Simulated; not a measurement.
## La2IClO2: complex band structure

Aim: relax a made-up compound, La2IClO2, and see how good a tunnel barrier it would be. It is built by putting I for Br in the La2BrClO2 structure of space group P4mm, with the volume rescaled by atomic radii. The parent structure comes from the Materials Project.

Method: PBE DFT, plane waves, PAW files, in the first sound run; inputs show where later runs differ.

The structure was built from a prototype and need not be the compound's stable phase.

### Step 1. The structure

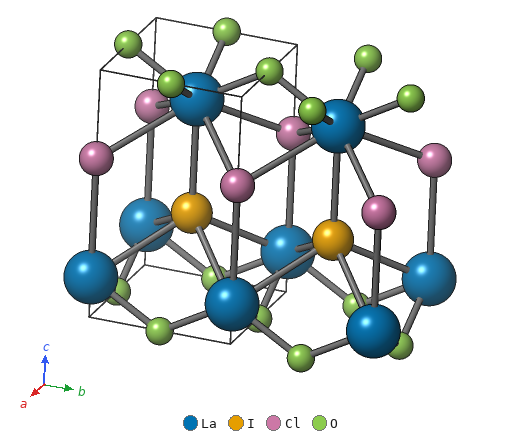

The starting structure, seen from a free direction (lanthanum blue, iodine orange, chlorine pink, oxygen green). 1×2×1 cells are drawn. Some periodic images of atoms are drawn too.

### Step 2. Relaxing the new crystal

The substituted atoms don't fit the parent's cell, so cell and atoms relax together. A small smearing keeps the run stable in case the gap closes on the way.

input.yaml

```yaml
crystal:
  lattice:
    - [4.1998225175, 0.0, 0.0]
    - [0.0, 4.1998225175, 0.0]
    - [0.0, 0.0, 7.4054931159]
  atoms:
    - { symbol: La, position: [0.0, 0.0, 0.161994] }
    - { symbol: La, position: [0.5, 0.5, 0.830482] }
    - { symbol: I, position: [0.5, 0.5, 0.370952] }
    - { symbol: Cl, position: [0.0, 0.0, 0.641386] }
    - { symbol: O, position: [0.5, 0.0, 0.997593] }
    - { symbol: O, position: [0.0, 0.5, 0.997593] }
kpoints:
  mp_grid: { grid: [6, 6, 4] }
scf:
  occupations: { method: gaussian, width: 0.03 }
hamiltonian:
  xc: pbe
output:
  forces: true
  stress: true
relax:
  f_tol: 0.02
  max_steps: 60
  cell: {}
```

On the command line:

```console
> dft run input.yaml --threads 2 --pin off --max-ram 4096MiB --backend cpu --events-out ev --progress --plain --runs-dir out
```

Numbers of over 12 decimals in the logs are rounded to 6 here.

Log:

```text
Engine: dft, x86_64-unknown-linux-gnu
Pseudopotentials: kind: paw
Pseudopotential: La, paw, valence charge 11, recommended cutoff 420 eV (normal), La.paw
Pseudopotential: I, paw, valence charge 17, recommended cutoff 420 eV (normal), I.paw
Pseudopotential: Cl, paw, valence charge 7, recommended cutoff 420 eV (normal), Cl.paw
Pseudopotential: O, paw, valence charge 6, recommended cutoff 420 eV (normal), O.paw
Functional definition: PBE
  parameter kappa = 0.804
  parameter beta = 0.066725
  exchange = pbe_x(kappa = kappa, mu = beta*pi^2/3)
  correlation = pbe_c(beta = beta)
Crystal: 6 atoms, lattice volume = 130.622 Å³
Basis set: ecut = 420 eV, 2533 PW (Γ), exchange–correlation on 60×60×100 points (8 copies of the dense FFT grid, shifted against one another)
Bands: 35, of which v1, the nominal top of the filled ones, is band 29 counted from 1 (28 counted from 0)
Symmetry: 8 space group operations
Space group: P4mm (ITA 99), of the structure as read, at distance tolerance 5.1e-5 Å
k-points: 30 of 144 (time reversal used)
Non-local potential: La, projectors of the file, l = 0: 3, l = 1: 2, l = 2: 2, l = 3: 3
Non-local potential: I, projectors of the file, l = 0: 2, l = 1: 2, l = 2: 2, l = 3: 2
Non-local potential: Cl, projectors of the file, l = 0: 2, l = 1: 2, l = 2: 2
Non-local potential: O, projectors of the file, l = 0: 2, l = 1: 2, l = 2: 1
PAW form: soft (Blöchl's): semilocal exchange-correlation on the pseudo side does not see the compensation charge
PAW one-centre angular grid: La, 590 points (default); XC on 64 Gauss nodes
PAW one-centre angular grid: I, 590 points (default); XC on 64 Gauss nodes
PAW one-centre angular grid: Cl, 110 points (default); XC on 64 Gauss nodes
PAW one-centre angular grid: O, 110 points (default); XC on 64 Gauss nodes
Initial density: superposition of atomic densities (neutral atoms: chi_scale 0, normalization atom), corrected by the library's trained network
Initial wavefunctions: pseudopotential atomic-orbital guess
Functional: x = pbe(κ = 0.804, μ = 0.219515), c = pbe(β = 0.066725)
SCF iter   1: F=—  HF=-22239.944488 eV  |F-HF|=—  |Δ(HF+E_count)|=         —  Δρ=2.18e-3  dr2=2.50e-3  ethr=1.77e-3  ⟨swp⟩=7.6  Hψ=4968  notcnv=0
preconditioner: auto → Resta (q_TF=auto, 2.383 Å⁻¹)  ε∞=4.5  [insulator: Δε(μ)=3.209 eV  Ē_g=11.529 eV  σ=0.030 eV  W_gap=1.00  n_scr=36 (ndim 8)  ℏωp=21.6 eV  f_vac=0.000  D(μ)=0.00/eV (n_scr^D=0)  ε∞_Penn≈4.5]
SCF iter   2: F=—  HF=-22239.944692 eV  |F-HF|=—  |Δ(HF+E_count)|=   2.04e-4  Δρ=1.17e-3  dr2=8.01e-4  ethr=4.32e-6  ⟨swp⟩=3.6  Hψ=2436  notcnv=0  defer=7
SCF iter   3: F=—  HF=-22239.945848 eV  |F-HF|=—  |Δ(HF+E_count)|=   1.16e-3  Δρ=6.62e-4  dr2=4.58e-4  ethr=1.38e-6  ⟨swp⟩=2.6  Hψ=1867  notcnv=0  defer=7
SCF iter   4: F=—  HF=-22239.945796 eV  |F-HF|=—  |Δ(HF+E_count)|=   5.23e-5  Δρ=9.76e-5  dr2=1.38e-5  ethr=7.90e-7  ⟨swp⟩=2.1  Hψ=1681  notcnv=0  defer=7
SCF iter   5: F=—  HF=-22239.945751 eV  |F-HF|=—  |Δ(HF+E_count)|=   4.49e-5  Δρ=4.34e-5  dr2=2.70e-6  ethr=2.38e-8  ⟨swp⟩=2.0  Hψ=1920  notcnv=0  defer=17
SCF iter   6: F=—  HF=-22239.945752 eV  |F-HF|=—  |Δ(HF+E_count)|=   1.04e-6  Δρ=1.35e-5  dr2=2.92e-7  ethr=4.65e-9  ⟨swp⟩=2.0  Hψ=1453  notcnv=0  defer=17
SCF iter   7: F=-22239.945752 eV  HF=-22239.945752 eV  |F-HF|=7.73e-9  |Δ(HF+E_count)|=   2.04e-7  Δρ=2.67e-6  dr2=9.83e-9  ethr=1.72e-10  ⟨swp⟩=5.0  Hψ=4064  notcnv=0
SCF 1 converged in 7 iterations: F = -22239.945752 eV  dr2 = 9.83e-9
  greatest PAW one-centre occupation: 0.999 electrons in one spin orbital (limit 2), on the I atom at site 2 (counted from 0), in its partial waves of l = 2
relax step   1: F+E_penalty+E_count = -22239.94575216 eV  Δ(F+E_penalty+E_count) = +0.000e0 eV  max|allowed force component| = 1.153e0 eV/Å  Δτ_max = 0.0000 Å  P = +0.326 GPa  Ω = 130.622 Å³  (7 SCF iters, dr2 threshold 1.00e-7 eV, accepted)
Crystal: 6 atoms, lattice volume = 134.395 Å³
Basis set: ecut = 420 eV, 2589 PW (Γ), exchange–correlation on 60×60×100 points (8 copies of the dense FFT grid, shifted against one another)
Initial density: handed on by an earlier stage of this run
Initial wavefunctions: those handed on with the density
iter 1 solved again at ethr=5.11e-4 eV; its pass at ethr=3.10e-3 eV (dr2=2.97e-1 eV) is discarded
SCF iter   1: F=—  HF=-22240.048798 eV  |F-HF|=—  |Δ(HF+E_count)|=         —  Δρ=1.36e-2  dr2=3.02e-1  ethr=5.11e-4  ⟨swp⟩=1.0  Hψ=8096  notcnv=0
preconditioner: auto → Resta (q_TF=auto, 2.372 Å⁻¹)  ε∞=4.3  [insulator: Δε(μ)=3.489 eV  Ē_g=11.624 eV  σ=0.030 eV  W_gap=1.00  n_scr=36 (ndim 8)  ℏωp=21.2 eV  f_vac=0.004  D(μ)=0.00/eV (n_scr^D=0)  ε∞_Penn≈4.3]
SCF iter   2: F=—  HF=-22239.993621 eV  |F-HF|=—  |Δ(HF+E_count)|=   5.52e-2  Δρ=6.55e-3  dr2=5.67e-2  ethr=5.11e-4  ⟨swp⟩=4.6  Hψ=1930  notcnv=0  defer=2
SCF iter   3: F=—  HF=-22239.984681 eV  |F-HF|=—  |Δ(HF+E_count)|=   8.94e-3  Δρ=3.55e-3  dr2=1.82e-2  ethr=9.78e-5  ⟨swp⟩=4.7  Hψ=2333  notcnv=0  defer=19
SCF iter   4: F=—  HF=-22239.982128 eV  |F-HF|=—  |Δ(HF+E_count)|=   2.55e-3  Δρ=7.65e-4  dr2=7.57e-4  ethr=3.13e-5  ⟨swp⟩=3.9  Hψ=1979  notcnv=0  defer=20
SCF iter   5: F=—  HF=-22239.982332 eV  |F-HF|=—  |Δ(HF+E_count)|=   2.04e-4  Δρ=1.76e-4  dr2=4.79e-5  ethr=1.31e-6  ⟨swp⟩=2.2  Hψ=1788  notcnv=0  defer=20
SCF iter   6: F=—  HF=-22239.982264 eV  |F-HF|=—  |Δ(HF+E_count)|=   6.81e-5  Δρ=5.42e-5  dr2=3.73e-6  ethr=8.27e-8  ⟨swp⟩=2.0  Hψ=1916  notcnv=0  defer=20
SCF iter   7: F=-22239.982268 eV  HF=-22239.982268 eV  |F-HF|=1.45e-7  |Δ(HF+E_count)|=   4.38e-6  Δρ=9.56e-6  dr2=1.56e-7  ethr=1.03e-9  ⟨swp⟩=5.0  Hψ=4397  notcnv=0
SCF 2 converged in 7 iterations: F = -22239.982268 eV  dr2 = 1.56e-7
relax step   2: F+E_penalty+E_count = -22239.98226839 eV  Δ(F+E_penalty+E_count) = -3.652e-2 eV  max|allowed force component| = 1.495e0 eV/Å  Δτ_max = 0.1957 Å  P = +2.186 GPa  Ω = 134.395 Å³  energy of the carried Pulay correction = -4.236e-3 eV  (7 SCF iters, dr2 threshold 6.00e-7 eV, accepted)
Crystal: 6 atoms, lattice volume = 135.182 Å³
Basis set: ecut = 420 eV, 2605 PW (Γ), exchange–correlation on 60×60×100 points (8 copies of the dense FFT grid, shifted against one another)
iter 1 solved again at ethr=1.50e-4 eV; its pass at ethr=3.10e-3 eV (dr2=8.68e-2 eV) is discarded
SCF iter   1: F=—  HF=-22240.151400 eV  |F-HF|=—  |Δ(HF+E_count)|=         —  Δρ=6.59e-3  dr2=8.92e-2  ethr=1.50e-4  ⟨swp⟩=1.1  Hψ=7575  notcnv=0
preconditioner: auto → Resta (q_TF=auto, 2.369 Å⁻¹)  ε∞=4.4  [insulator: Δε(μ)=3.509 eV  Ē_g=11.569 eV  σ=0.030 eV  W_gap=1.00  n_scr=36 (ndim 8)  ℏωp=21.2 eV  f_vac=0.002  D(μ)=0.00/eV (n_scr^D=0)  ε∞_Penn≈4.4]
[...]
relax step   7: F+E_penalty+E_count = -22240.20021115 eV  Δ(F+E_penalty+E_count) = -5.748e-4 eV  max|allowed force component| = 1.011e-2 eV/Å  Δτ_max = 0.0113 Å  P = -0.034 GPa  Ω = 139.649 Å³  energy of the carried Pulay correction = -9.939e-3 eV  (6 SCF iters, dr2 threshold 1.82e-7 eV, accepted)
relax step   8: F+E_penalty+E_count = -22240.23114351 eV  Δ(F+E_penalty+E_count) = -3.093e-2 eV  max|allowed force component| = 1.078e-2 eV/Å  Δτ_max = 0.0000 Å  P = +0.274 GPa  Ω = 139.649 Å³  stress off target by 6.84e-1 GPa  SCF on the basis re-selected at this cell (its energy is not comparable with the rows above)  (8 SCF iters)
relax step   9: F+E_penalty+E_count = -22240.23741924 eV  Δ(F+E_penalty+E_count) = -6.276e-3 eV  max|allowed force component| = 4.879e-2 eV/Å  Δτ_max = 0.0407 Å  P = -0.013 GPa  Ω = 142.262 Å³  energy of the carried Pulay correction = -3.003e-3 eV  (6 SCF iters, dr2 threshold 6.00e-7 eV, accepted)
relax step  10: F+E_penalty+E_count = -22240.23780099 eV  Δ(F+E_penalty+E_count) = -3.817e-4 eV  max|allowed force component| = 4.628e-2 eV/Å  Δτ_max = 0.0166 Å  P = +0.053 GPa  Ω = 143.487 Å³  energy of the carried Pulay correction = -4.581e-3 eV  (7 SCF iters, dr2 threshold 1.49e-7 eV, accepted)
relax step  11: F+E_penalty+E_count = -22240.23767352 eV  Δ(F+E_penalty+E_count) = +1.275e-4 eV  max|allowed force component| = 1.442e-2 eV/Å  Δτ_max = 0.0168 Å  P = -0.009 GPa  Ω = 144.014 Å³  energy of the carried Pulay correction = -5.287e-3 eV  (6 SCF iters, dr2 threshold 1.34e-7 eV, accepted)
relax step  12: F+E_penalty+E_count = -22240.24530648 eV  Δ(F+E_penalty+E_count) = -7.633e-3 eV  max|allowed force component| = 1.472e-2 eV/Å  Δτ_max = 0.0000 Å  P = +0.021 GPa  Ω = 144.014 Å³  stress off target by 1.19e-1 GPa  SCF on the basis re-selected at this cell (its energy is not comparable with the rows above)  (7 SCF iters)
relax step  13: F+E_penalty+E_count = -22240.24517177 eV  Δ(F+E_penalty+E_count) = +1.347e-4 eV  max|allowed force component| = 9.870e-3 eV/Å  Δτ_max = 0.0181 Å  P = -0.002 GPa  Ω = 145.098 Å³  energy of the carried Pulay correction = -1.148e-3 eV  (7 SCF iters, dr2 threshold 3.51e-8 eV, accepted)
relax step  14: F+E_penalty+E_count = -22240.24442855 eV  Δ(F+E_penalty+E_count) = +7.432e-4 eV  max|allowed force component| = 1.004e-2 eV/Å  Δτ_max = 0.0210 Å  P = +0.025 GPa  Ω = 146.060 Å³  energy of the carried Pulay correction = -2.227e-3 eV  (10 SCF iters, accepted)
relax step  15: F+E_penalty+E_count = -22240.24701810 eV  Δ(F+E_penalty+E_count) = -2.590e-3 eV  max|allowed force component| = 1.018e-2 eV/Å  Δτ_max = 0.0000 Å  P = +0.032 GPa  Ω = 146.060 Å³  stress off target by 5.56e-2 GPa  SCF on the basis re-selected at this cell (its energy is not comparable with the rows above)  (6 SCF iters)
relax step  16: F+E_penalty+E_count = -22240.24660532 eV  Δ(F+E_penalty+E_count) = +4.128e-4 eV  max|allowed force component| = 2.000e-3 eV/Å  Δτ_max = 0.0084 Å  P = -0.001 GPa  Ω = 146.613 Å³  energy of the carried Pulay correction = -5.669e-4 eV  (7 SCF iters, dr2 threshold 7.74e-9 eV, accepted)
relax step  17: F+E_penalty+E_count = -22240.24613341 eV  Δ(F+E_penalty+E_count) = +4.719e-4 eV  max|allowed force component| = 6.222e-3 eV/Å  Δτ_max = 0.0096 Å  P = -0.002 GPa  Ω = 147.103 Å³  energy of the carried Pulay correction = -1.086e-3 eV  (9 SCF iters, accepted)
iter 1 solved again at ethr=8.94e-7 eV; its pass at ethr=3.10e-3 eV (dr2=5.19e-4 eV) is discarded
SCF iter   1: F=—  HF=-22240.246124 eV  |F-HF|=—  |Δ(HF+E_count)|=         —  Δρ=1.72e-4  dr2=1.27e-6  ethr=8.94e-7  ⟨swp⟩=4.4  Hψ=7940  notcnv=0
eigensolver tolerance schedule: the retry pair's looser diagonalisation over-reported the residual by 408.07 of it (diagonalisation noise at 0.13 of the residual, at the tolerance the schedule requests for it); recorded, not acted on — ethr = c·dr2/N_el stays at c = 1.0e-1
preconditioner: auto → Resta (q_TF=auto, 2.336 Å⁻¹)  ε∞=4.1  [insulator: Δε(μ)=3.386 eV  Ē_g=11.504 eV  σ=0.030 eV  W_gap=1.00  n_scr=38 (ndim 8)  ℏωp=20.3 eV  f_vac=0.051  D(μ)=0.00/eV (n_scr^D=0)  ε∞_Penn≈4.1]
SCF iter   2: F=—  HF=-22240.246955 eV  |F-HF|=—  |Δ(HF+E_count)|=   8.30e-4  Δρ=8.68e-5  dr2=3.61e-7  ethr=2.19e-9  ⟨swp⟩=2.5  Hψ=1979  notcnv=0
SCF iter   3: F=—  HF=-22240.247215 eV  |F-HF|=—  |Δ(HF+E_count)|=   2.60e-4  Δρ=2.33e-5  dr2=1.27e-7  ethr=6.22e-10  ⟨swp⟩=2.0  Hψ=1710  notcnv=0
SCF iter   4: F=—  HF=-22240.247231 eV  |F-HF|=—  |Δ(HF+E_count)|=   1.62e-5  Δρ=1.57e-6  dr2=1.39e-9  ethr=2.19e-10  ⟨swp⟩=2.0  Hψ=1707  notcnv=0
SCF iter   5: F=—  HF=-22240.247231 eV  |F-HF|=—  |Δ(HF+E_count)|=   5.22e-8  Δρ=3.65e-7  dr2=2.61e-10  ethr=2.39e-12  ⟨swp⟩=2.0  Hψ=1743  notcnv=0
SCF iter   6: F=-22240.247231 eV  HF=-22240.247231 eV  |F-HF|=6.55e-11  |Δ(HF+E_count)|=  7.89e-10  Δρ=1.21e-7  dr2=4.59e-11  ethr=1.00e-12  ⟨swp⟩=5.0  Hψ=4170  notcnv=0
SCF 18 converged in 6 iterations: F = -22240.247231 eV  dr2 = 4.59e-11
relax step  18: F+E_penalty+E_count = -22240.24723110 eV  Δ(F+E_penalty+E_count) = -1.098e-3 eV  max|allowed force component| = 6.237e-3 eV/Å  Δτ_max = 0.0000 Å  P = +0.001 GPa  Ω = 147.103 Å³  stress off target by 7.46e-3 GPa  SCF on the basis re-selected at this cell (its energy is not comparable with the rows above)  (6 SCF iters)
basis re-selected at this cell: Δ(F+E_penalty+E_count) = -1.098e-3 eV, ΔP = +0.002 GPa vs the last step (what re-selecting the basis moved, of the pressure what is left beyond the Pulay correction that the steps carried, after the strain that the cell walked since its last selection, with what the two solves' SCF thresholds leave and, on support functions, any second-order correction that the steps lacked; it is no m [...]
SCF converged after 6 iterations
Free energy (F): -22240.247231 eV
Harris-Foulkes:  -22240.247231 eV  (|F-HF|=6.55e-11)
Internal energy: -22240.247231 eV  (E = F + TS)
E sigma→0 (E₀):  -22240.247231 eV
Fermi energy:    8.657530 eV
--- Per-component energies (eV) ---
  E_band       = -479.922203
  E_kinetic    = 1085.029826
  E_local      = -4260.336931  (includes V_loc(G=0)·N_el)
  E_nonlocal   = 226.619884
  E_hartree    = 1909.977272
  E_xc         = -663.425948
  E_vxc        = -736.576925  (∫ρ·V_xc dr)
  E_paw        = -16626.307701  (= ΣΔE_a)
  E_vpaw       = -614.617796  (= ΣTr[D̂ρ^β])
  E_aug_tail   = 0.004950  (compensation charges beyond the density's cutoff)
  E_ewald      = -3911.808584
  E_smearing   = -0.000000  (= −TS)
  E_closure    = 0.000000  (closes the sum)
  Σ components = -22240.247231   (vs F -22240.247231, Δ=0.00e0)
--- Forces (eV/Å), atoms counted from 1 ---
  atom   1  La    -0.00000000    -0.00000000    -0.00623723
  atom   2  La     0.00000000     0.00000000     0.00433921
  atom   3  I     -0.00000000     0.00000000     0.00076343
  atom   4  Cl    -0.00000000     0.00000000    -0.00086894
  atom   5  O     -0.00000000     0.00000000     0.00100165
  atom   6  O      0.00000000    -0.00000000     0.00100165
  max |Σ_I F_I| component: 2.32e-7 eV/Å
--- Stress (GPa, compression-positive) ---
       -0.002516       0.000000       0.000000
        0.000000      -0.002516      -0.000000
        0.000000      -0.000000       0.007459
  P = ⅓ Tr σ = 0.0008 GPa (0.008 kbar)
--- Relaxed structure (14 steps of the walk, 14 accepted, 4 SCFs on fresh bases) ---
  F+E_penalty+E_count = -22240.24723110 eV   max|allowed force component| = 6.237e-3 eV/Å   (the final SCF, on the basis selected at the relaxed cell)
  cell:  # Å, volume = 147.1035 Å³
    - [4.113085, 0, 1.349026558142783e-16]
    - [0, 4.113085, 0]
    - [2.3787212073522223e-16, 0, 8.695361]
  atoms:
    - { symbol: La, position: [-1.1747884483275991e-17, 0, 0.127702] }
    - { symbol: La, position: [0.500000, 0.500000, 0.847849] }
    - { symbol: I, position: [0.500000, 0.500000, 0.352751] }
    - { symbol: Cl, position: [1.6949474250544194e-17, 0, 0.690861] }
    - { symbol: O, position: [0.5, 0, 0.990419] }
    - { symbol: O, position: [-2.4577982625761244e-18, 0.500000, 0.990419] }
```

Elapsed: 41 s, on 2 threads of AMD EPYC 9R45, shared host; peak memory 0.54 GiB.

Relaxation path:

```
step  energy less that of the first step (eV)  largest force component (eV/Å)  pressure (GPa)  volume (Å³)
   1                                   0.0000                          1.1529            0.33       130.62
   2                                  -0.0365                          1.4947            2.19       134.40
   3                                  -0.1856                          0.3386            0.44       135.18
   4                                  -0.2315                          0.3271            0.02       136.67
   5                                  -0.2513                          0.2024           -0.04       139.04
   6                                  -0.2539                          0.0540           -0.05       139.31
   7                                  -0.2545                          0.0101           -0.03       139.65
  8*                                  -0.2854                          0.0108            0.27       139.65
   9                                  -0.2917                          0.0488           -0.01       142.26
  10                                  -0.2920                          0.0463            0.05       143.49
  11                                  -0.2919                          0.0144           -0.01       144.01
 12*                                  -0.2996                          0.0147            0.02       144.01
  13                                  -0.2994                          0.0099            0.00       145.10
  14                                  -0.2987                          0.0100            0.02       146.06
 15*                                  -0.3013                          0.0102            0.03       146.06
  16                                  -0.3009                          0.0020            0.00       146.61
  17                                  -0.3004                          0.0062            0.00       147.10
 18*                                  -0.3015                          0.0062            0.00       147.10
```

Relaxation steps marked * repeat the geometry before them on a plane-wave basis chosen anew for their cell, so energy and pressure can jump there.

The run keeps the 8 symmetry operations that it works with, so distortions that break them were not tested.

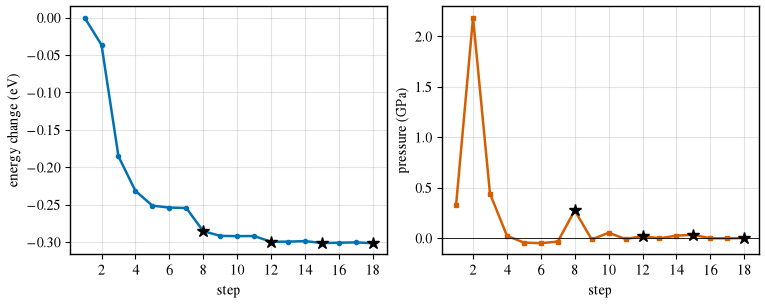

Energy and pressure along the relaxation. Stars mark steps on a basis chosen anew.

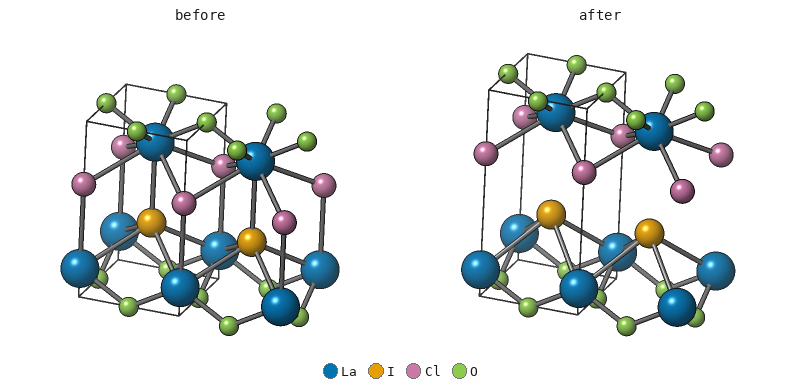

The structure before and after the relaxation, drawn at the same scale.

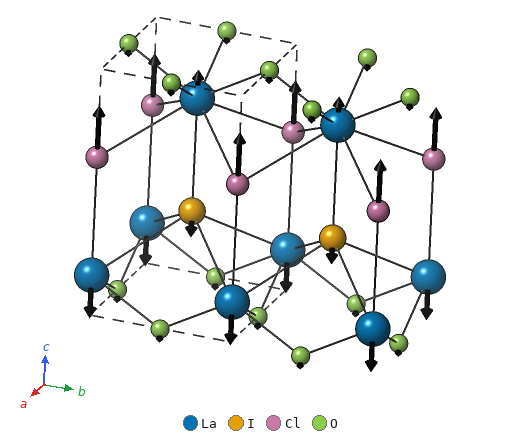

Displacements in the relaxation, exaggerated, measured against the changing cell; the longest in the cell stands for 0.43 Å. 1×2×1 cells are drawn. Some periodic images of atoms are drawn too.

```
     cell as run  before  after   change
           a (Å)   4.200  4.113   -2.1 %
           b (Å)   4.200  4.113   -2.1 %
           c (Å)   7.405  8.695  +17.4 %
volume (Å³/atom)   21.77  24.52  +12.6 %
```

The atoms that moved most (Å, as changes of fractional coordinates times the final cell):

```
atom     dx     dy      dz  length
 Cl4  0.000  0.000   0.430   0.430
 La1  0.000  0.000  -0.298   0.298
  I3  0.000  0.000  -0.158   0.158
 La2  0.000  0.000   0.151   0.151
  O5  0.000  0.000  -0.062   0.062
  O6  0.000  0.000  -0.062   0.062
```

Final coordinates:

```cif
data_structure
_symmetry_space_group_name_H-M 'P 1'
_symmetry_Int_Tables_number 1
_cell_length_a 4.1131
_cell_length_b 4.1131
_cell_length_c 8.6954
_cell_angle_alpha 90.000
_cell_angle_beta 90.000
_cell_angle_gamma 90.000
_cell_volume 147.10
loop_
_atom_site_label
_atom_site_type_symbol
_atom_site_fract_x
_atom_site_fract_y
_atom_site_fract_z
_atom_site_occupancy
La1 La 0.00000 0.00000 0.12770 1
La2 La 0.50000 0.50000 0.84785 1
I3 I 0.50000 0.50000 0.35275 1
Cl4 Cl 0.00000 0.00000 0.69086 1
O5 O 0.50000 0.00000 0.99042 1
O6 O 0.00000 0.50000 0.99042 1
```

This step gave:

* free energy: -22240.2472 eV
* Fermi energy: 8.658 eV
* pressure: 8.09e-4 GPa

The largest force component on a free atom ends at 0.0062 eV/Å.

(Continued in part 2 of 3.)

[Logs are printed without paths, hosts, clocks, repeated set-up lines and the standing remarks that a program may print on its own settings, such as how far it seeks lower states.]

[Hosts, paths, dates, database ids (printed as entryN), source tags and the programs' standing remarks are cut or masked in the printed files.]
